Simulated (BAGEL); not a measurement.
# CH6B2O (SMILES BBOC) at B3LYP/def2-SVP (density fitting with qzvpp-jkfit)

What is the energy change on altering one bond length of CH6B2O at B3LYP/def2-SVP (density fitting with qzvpp-jkfit)? 

Program for the calculation: BAGEL 1.2.2.

2 further runs of the same task are left out: 2 set aside as unsound or not needed.

## Step 1: Starting point

CH6B2O has 10 atoms, charge 0, and is taken as a singlet. SMILES: `BBOC`. The coordinates come from a GFN2-xTB relaxation. This is one conformer, not always the lowest.

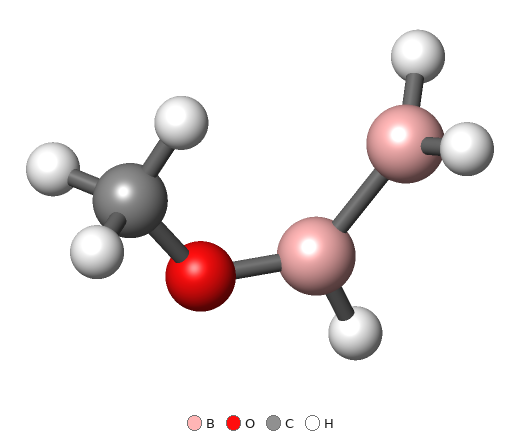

The structure, seen from a chosen angle (boron pink, oxygen red, carbon grey, hydrogen white).

## Step 2: A single-point energy at B3LYP/def2-SVP (density fitting with qzvpp-jkfit)

Input file job.json:

```json
{ "bagel" : [

{
  "title" : "molecule",
  "basis" : "svp",
  "df_basis" : "qzvpp-jkfit",
  "angstrom" : true,
  "geometry" : [
    { "atom" : "B", "xyz" : [      -0.997520,       1.247270,      -0.592310 ] },
    { "atom" : "B", "xyz" : [      -0.069760,      -0.035430,      -1.093030 ] },
    { "atom" : "O", "xyz" : [       0.651460,      -0.903180,      -0.377500 ] },
    { "atom" : "C", "xyz" : [       0.754190,      -0.876310,       1.022200 ] },
    { "atom" : "H", "xyz" : [      -0.571180,       2.337470,      -0.508830 ] },
    { "atom" : "H", "xyz" : [      -2.145500,       1.145610,      -0.371070 ] },
    { "atom" : "H", "xyz" : [       0.006530,      -0.270910,      -2.253580 ] },
    { "atom" : "H", "xyz" : [       0.394020,      -1.828390,       1.420500 ] },
    { "atom" : "H", "xyz" : [       0.171990,      -0.057600,       1.457310 ] },
    { "atom" : "H", "xyz" : [       1.805790,      -0.758520,       1.296310 ] }
  ]
},

{ "title" : "ks", "xc_func" : "b3lyp" },

{ "title" : "print", "file" : "orbitals.molden", "orbitals" : true }

]}
```

On the command line:

```bash
BAGEL_NUM_THREADS=1 BAGEL job.json > job.out
```

Log:

```text
* using 1 threads per process

  ===============================================================
  ===============================================================

  *** Geometry ***

  { "atom" : "B", "xyz" : [     -1.885040,      2.356999,     -1.119304 ] },
  { "atom" : "B", "xyz" : [     -0.131827,     -0.066953,     -2.065527 ] },
  { "atom" : "O", "xyz" : [      1.231081,     -1.706763,     -0.713372 ] },
  { "atom" : "C", "xyz" : [      1.425213,     -1.655986,      1.931678 ] },
  { "atom" : "H", "xyz" : [     -1.079374,      4.417178,     -0.961549 ] },
  { "atom" : "H", "xyz" : [     -4.054407,      2.164889,     -0.701221 ] },
  { "atom" : "H", "xyz" : [      0.012340,     -0.511946,     -4.258649 ] },
  { "atom" : "H", "xyz" : [      0.744590,     -3.455156,      2.684356 ] },
  { "atom" : "H", "xyz" : [      0.325014,     -0.108848,      2.753917 ] },
  { "atom" : "H", "xyz" : [      3.412449,     -1.433395,      2.449671 ] },

  Number of auxiliary basis functions:      410

  Since a DF basis is specified, we compute 2- and 3-index integrals:
    o Being stored without compression. Storage requirement is 0.024 GB

  Number of basis functions:       86
  Number of electrons      :       30

    * METHOD: MOLECULE                             0.14

  *** Kohn-Sham DFT ***

    * Removing 18590 points whose weight is below 1.00e-10
    * Grid points: 130470

  === Nuclear Repulsion ===
   100.8923637553

       - DIIS with orbital gradients will be used.

  === KS iteration (b3lyp / svp) ===
      0       -130.85743632          0.17364233           0.31
      1       -103.19568201          0.13531571           0.30
      2        -94.27252709          0.17274834           0.30
      3       -153.22713343          0.10916219           0.30
      4       -155.64577676          0.08904566           0.30
      5       -165.80668760          0.03702525           0.30
      6       -166.36941694          0.01686268           0.30
      7       -166.46629489          0.00846073           0.30
      8       -166.49245265          0.00523826           0.30
      9       -166.50279156          0.00162187           0.30
     10       -166.50400131          0.00034252           0.30
     11       -166.50405618          0.00003681           0.30
     12       -166.50405678          0.00000936           0.30
     13       -166.50405682          0.00000303           0.30
     14       -166.50405682          0.00000080           0.30
     15       -166.50405682          0.00000029           0.30
     16       -166.50405682          0.00000022           0.30
     17       -166.50405682          0.00000002           0.30
     18       -166.50405682          0.00000000           0.30
    * SCF iteration converged.

    * Permanent dipole moment:
           (   -0.074577,     0.018010,    -0.694867) a.u.

    * METHOD: KS                                   6.37

    * METHOD: PRINT                                0.01

  ===============================================================
```

It took 6.9 s on 1 thread of Arm Neoverse V2, shared host; peak memory 0.49 GiB.

## Step 3: The distorted shape

Input file calc.json:

```json
{ "bagel": [

{
  "title": "molecule",
  "basis": "svp",
  "df_basis": "qzvpp-jkfit",
  "angstrom": "true",
  "geometry": [
    { "atom": "B", "xyz": [      -0.079164,       1.328595,      -0.769297 ] },
    { "atom": "B", "xyz": [       0.848596,       0.045895,      -1.270017 ] },
    { "atom": "O", "xyz": [       1.569816,      -0.821855,      -0.554487 ] },
    { "atom": "C", "xyz": [       1.672546,      -0.794985,       0.845213 ] },
    { "atom": "H", "xyz": [       0.347176,       2.418795,      -0.685817 ] },
    { "atom": "H", "xyz": [      -2.145500,       1.145610,      -0.371070 ] },
    { "atom": "H", "xyz": [       0.924886,      -0.189585,      -2.430567 ] },
    { "atom": "H", "xyz": [       1.312376,      -1.747065,       1.243513 ] },
    { "atom": "H", "xyz": [       1.090346,       0.023725,       1.280323 ] },
    { "atom": "H", "xyz": [       2.724146,      -0.677195,       1.119323 ] }
  ]
},

{ "title": "ks", "xc_func": "b3lyp" },

{ "title": "print", "file": "orbitals.molden", "orbitals": "true" }

]}
```

On the command line:

```bash
BAGEL_NUM_THREADS=1 BAGEL calc.json > calc.out
```

Log:

```text
* using 1 threads per process

  ===============================================================
  ===============================================================

  *** Geometry ***

  { "atom" : "B", "xyz" : [     -0.149598,      2.510681,     -1.453761 ] },
  { "atom" : "B", "xyz" : [      1.603614,      0.086729,     -2.399984 ] },
  { "atom" : "O", "xyz" : [      2.966522,     -1.553081,     -1.047829 ] },
  { "atom" : "C", "xyz" : [      3.160654,     -1.502304,      1.597221 ] },
  { "atom" : "H", "xyz" : [      0.656068,      4.570860,     -1.296006 ] },
  { "atom" : "H", "xyz" : [     -4.054407,      2.164889,     -0.701221 ] },
  { "atom" : "H", "xyz" : [      1.747781,     -0.358264,     -4.593106 ] },
  { "atom" : "H", "xyz" : [      2.480031,     -3.301474,      2.349899 ] },
  { "atom" : "H", "xyz" : [      2.060455,      0.044834,      2.419460 ] },
  { "atom" : "H", "xyz" : [      5.147890,     -1.279713,      2.115214 ] },

  Number of auxiliary basis functions:      410

  Since a DF basis is specified, we compute 2- and 3-index integrals:
    o Being stored without compression. Storage requirement is 0.024 GB

  Number of basis functions:       86
  Number of electrons      :       30

    * METHOD: MOLECULE                             0.14

  *** Kohn-Sham DFT ***

    * Removing 17816 points whose weight is below 1.00e-10
    * Grid points: 131244

  === Nuclear Repulsion ===
    99.1257546861

       - DIIS with orbital gradients will be used.

  === KS iteration (b3lyp / svp) ===
      0       -131.03687165          0.17427933           0.32
      1       -105.73801582          0.12530525           0.30
      2        -95.26346042          0.17338456           0.30
      3       -150.99343593          0.11954637           0.30
      4       -154.14058972          0.08584232           0.30
      5       -161.00454896          0.07472618           0.30
      6       -165.67507434          0.03819295           0.30
      7       -165.43842525          0.04979994           0.30
      8       -166.35933067          0.01025219           0.30
      9       -166.39072795          0.00524552           0.30
     10       -166.40167688          0.00099721           0.30
     11       -166.40205420          0.00062132           0.30
     12       -166.40235478          0.00006178           0.30
     13       -166.40235642          0.00001149           0.30
     14       -166.40235648          0.00000719           0.30
     15       -166.40235651          0.00000143           0.30
     16       -166.40235651          0.00000083           0.30
     17       -166.40235651          0.00000041           0.30
     18       -166.40235651          0.00000022           0.30
     19       -166.40235651          0.00000004           0.30
     20       -166.40235651          0.00000003           0.30
     21       -166.40235651          0.00000001           0.30
     22       -166.40235651          0.00000000           0.30
    * SCF iteration converged.

    * Permanent dipole moment:
           (   -0.688431,     0.013667,    -0.604260) a.u.

    * METHOD: KS                                   7.63

    * METHOD: PRINT                                0.01

  ===============================================================
```

Run time: 8.1 s. Hardware: 1 thread of Arm Neoverse V2, shared host; peak memory 0.49 GiB.

## Step 4: Summary of results

Level: B3LYP/def2-SVP (density fitting with qzvpp-jkfit).

```
                                                         quantity          value
                                        first shape: total energy  -166.50406 Eh
                                       first shape: dipole moment         1.78 D
                                         first shape: HOMO energy       -7.43 eV
                                         first shape: LUMO energy       -1.95 eV
                                       first shape: HOMO–LUMO gap        5.48 eV
                                    distorted shape: total energy  -166.40236 Eh
                                   distorted shape: dipole moment         2.33 D
                                     distorted shape: HOMO energy       -7.09 eV
                                     distorted shape: LUMO energy       -2.43 eV
                                   distorted shape: HOMO–LUMO gap        4.66 eV
energy change with the B1–H6 bond stretched from 1.174 to 2.112 Å       2.767 eV
```

What this shows: With the B1–H6 bond stretched from 1.174 to 2.112 Å the energy rises by 2.77 eV (267 kJ/mol). The first shape isn't relaxed at this level, so the change isn't measured from a minimum.
